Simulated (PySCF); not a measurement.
**C$_{6}$H$_{4}$BF$_{2}$ (doublet): density, localisation and related maps**

```xyz
13

F     2.9484   -1.7624    0.0104
B     2.3996   -0.5644   -0.0214
F     3.2746    0.4260   -0.0703
C     0.8676   -0.3158   -0.0048
C    -0.0663   -1.3227    0.0342
C    -1.4190   -1.1635    0.0483
C    -1.9049    0.1428    0.0222
C    -1.0180    1.2079   -0.0170
C     0.3450    0.9953   -0.0308
H    -2.0971   -2.0026    0.0786
H    -2.9714    0.3165    0.0334
H    -1.3991    2.2187   -0.0378
H     1.0360    1.8248   -0.0627
```

Geometry: GFN2-xTB.

All numbers below come from PySCF 2.14.0, density-fitted response routines, UKS B3LYP, pcH-1 on B C F H, non-relativistic, mean-field spin-orbit, GIAO.

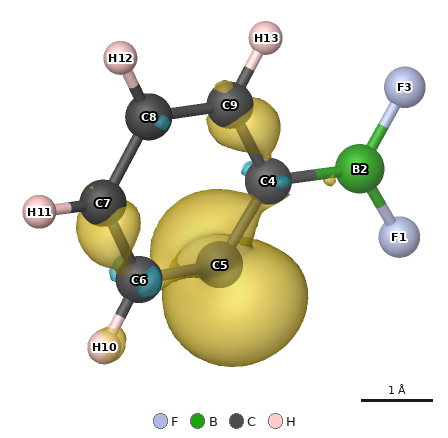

Figure 1. Isosurfaces of the spin density at +0.03 (yellow) and −0.03 e/Å³ (cyan), seen at a tilt.

> Where is the unpaired spin?

The unpaired spin (1 electron) lies mostly on C5 (about 0.8), in electrons by Hirshfeld's partition.

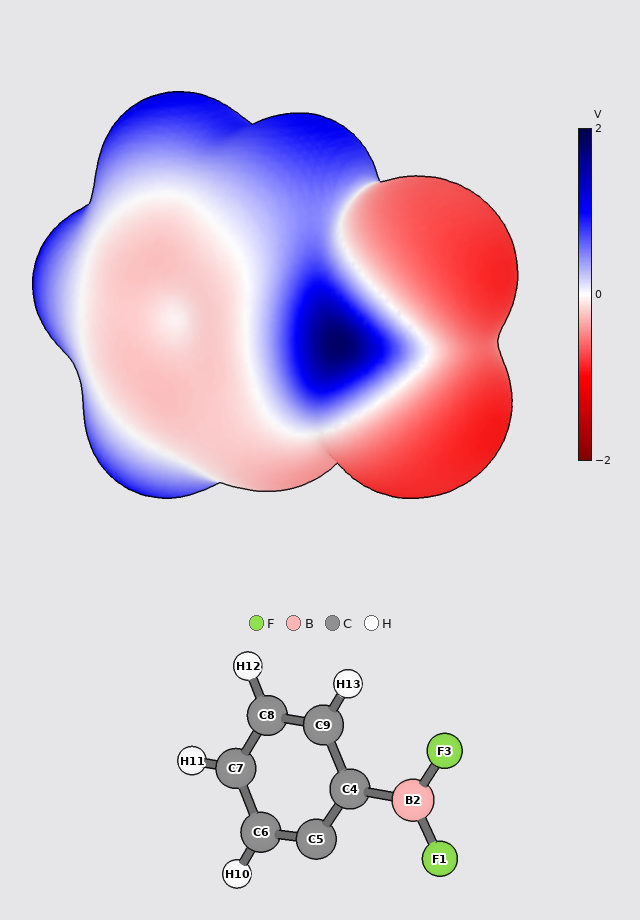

Figure 2. The electrostatic potential painted on the density surface at 0.002 e/bohr³, seen at a tilt; the colour scale runs from red (negative) to blue (positive). The bare structure is drawn below in the same view.

> Which sites attract a positive test charge, and which a negative one?

A positive charge is drawn to the negative regions and a negative charge to the positive ones. The most negative region (about −0.9 V, or −21 kcal/mol for a unit charge) lies over F1 and F3, the most positive (about +1.8 V, or +42 kcal/mol for a unit charge) over B2.

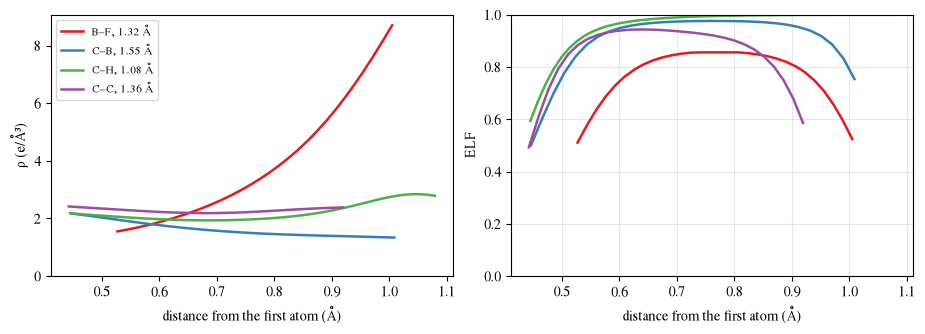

Figure 3. Total electron density and electron localisation function along straight lines between neighbouring atoms. The curves leave out the atomic cores.

> What can be read from the curves?

B–F (1.32 Å): ρ at the midpoint is about 2.2 e/Å³; the ELF peaks at about 0.85 between the atoms; a polar covalent bond.
C–B (1.55 Å): ρ at the midpoint is about 1.5 e/Å³; the ELF peaks at about 1 between the atoms; a shared electron pair.
C–H (1.08 Å): ρ is about 2 e/Å³ halfway; the ELF climbs to about 1 towards the hydrogen, as it does in any bond to H; an ordinary covalent bond to hydrogen.
C–C (1.36 Å): the density is about 2.2 e/Å³ at the midpoint; the ELF peaks at about 0.95 between the atoms, as expected for a covalent bond.

Run time: the PySCF run behind this (13 atoms in its input) took 91 s of wall time on one thread of Intel Xeon Platinum 8259CL, with a peak memory of 0.96 GiB. The host was shared with other jobs, which can slow a run.
